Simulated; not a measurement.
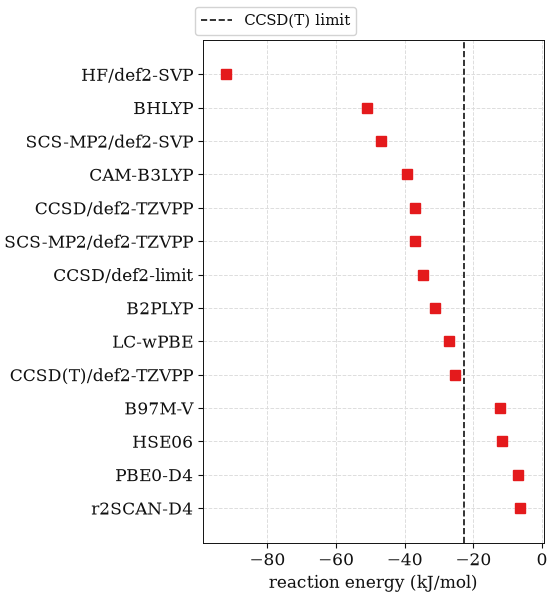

Electronic reaction energy of BSiH₃IF (B[SiH](F)I) + H₂ ([H][H]) → SiH₂IF (F[SiH2]I) + BH₃ (B) (SMILES in brackets) at several levels (functionals in def2-TZVPP unless a basis is named), isolated molecules at PBE0-D4 triple-zeta geometries, minima by their frequencies, no zero-point or thermal terms. The line is frozen-core CCSD(T) at the basis limit (MP2 extrapolated from triple and quadruple zeta, plus CCSD(T) less MP2 in a smaller set). B2PLYP holds a correlation term that converges slowly with the basis, so part of the distance to the limit is basis error. No dispersion term is added to BHLYP, CAM-B3LYP, B2PLYP, LC-wPBE and HSE06. The distance of HF/def2-SVP, SCS-MP2/def2-SVP, CCSD/def2-TZVPP, SCS-MP2/def2-TZVPP and CCSD(T)/def2-TZVPP to the limit includes basis error. Core potentials past Kr.

### What do zero-point energy and temperature add?

Zero-point change 9.2 kJ/mol; at 298.15 K and 1 bar the CCSD(T) limit plus thermal terms gives an enthalpy of reaction of −16.5 and a free energy of −24.0 kJ/mol (harmonic PBE0-D4 modes, ideal gas).

### Give the values.

```tsv
level	kJ/mol	less CCSD(T) limit
HF/def2-SVP	−92.0	−69.2
BHLYP	−50.9	−28.2
SCS-MP2/def2-SVP	−47.1	−24.3
CAM-B3LYP	−39.3	−16.6
CCSD/def2-TZVPP	−37.2	−14.4
SCS-MP2/def2-TZVPP	−37.0	−14.3
CCSD/def2-limit	−34.6	−11.9
B2PLYP	−31.1	−8.3
LC-wPBE	−27.1	−4.3
CCSD(T)/def2-TZVPP	−25.3	−2.5
B97M-V	−12.2	10.5
HSE06	−11.6	11.1
PBE0-D4	−7.1	15.7
r2SCAN-D4	−6.4	16.4
CCSD(T) limit	−22.7	0.0
```

Note: outer-core shells are correlated without core-valence functions, which makes the correlated values less sure; spin-orbit coupling is left out, and with I it can shift these values.
